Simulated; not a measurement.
# STM images of Pd(311)

Constant-current images of Pd(311), simulated with PBE-D3(BJ), 22 × 14 k-points in the plane, at a sample bias of −1.5 V and +1.5 V. Heights count from the topmost atom.

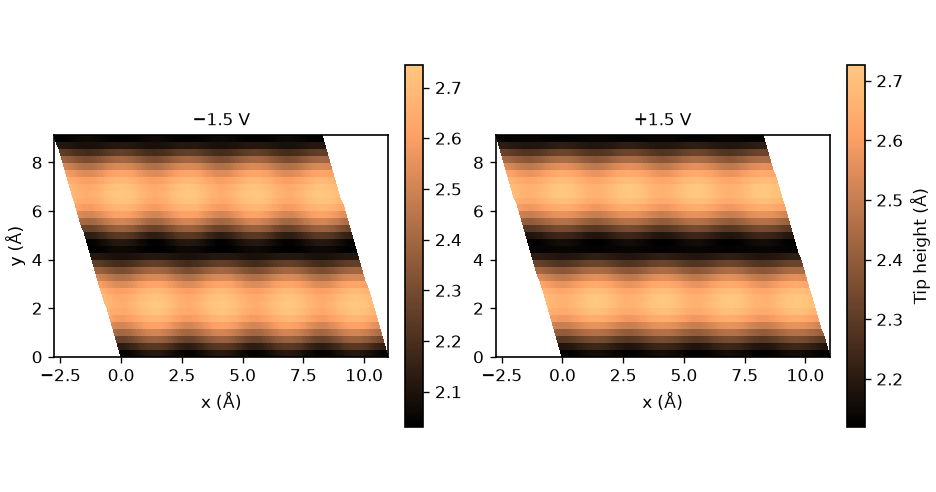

At −1.5 V, where electrons tunnel out of filled states of the sample, the tip stands highest over a Pd atom of the outermost layer, and its height varies by 0.71 Å. At +1.5 V, where electrons tunnel into empty states of the sample, the tip stands highest along rows of Pd atoms, and its height varies by 0.61 Å. The images rest on the density of states at the tip's centre (Tersoff–Hamann), without a real tip's shape or forces.

Measured cost: 2.2 min on 4 threads of Intel Xeon Platinum 8488C (Sapphire Rapids), shared host (SCF and DOS, PBE-D3(BJ), Pd, 8 atoms, k-mesh 22×14×1, cutoff 420 eV).
